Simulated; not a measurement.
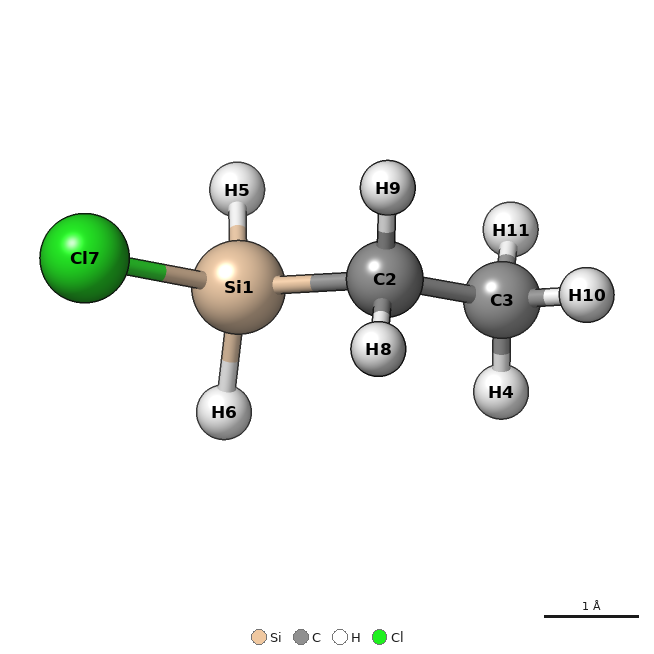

Orthographic view with a scale bar. The geometry was computed by an optimisation with PBE0-D4/def2-TZVP.

Reconstruct the coordinates (Å) as seen: x to the right, y up, z towards the viewer, origin at the mean of the atomic positions.

```xyz
11
C2H7ClSi
Si  -1.37   0.02  -0.35
C    0.19   0.11   0.66
C    1.44  -0.12  -0.18
H    1.43  -1.10  -0.67
H   -1.39   1.06  -1.41
H   -1.53  -1.32  -0.98
Cl  -3.02   0.33   0.85
H    0.12  -0.64   1.46
H    0.22   1.08   1.16
H    2.35  -0.06   0.43
H    1.54   0.64  -0.97
```

Run time: the PBE0-D4/def2-TZVP run behind this (11 atoms in its input) took 48 s on 4 threads of Arm Neoverse V2. The host was shared, so the time is rough. The program was a development build.
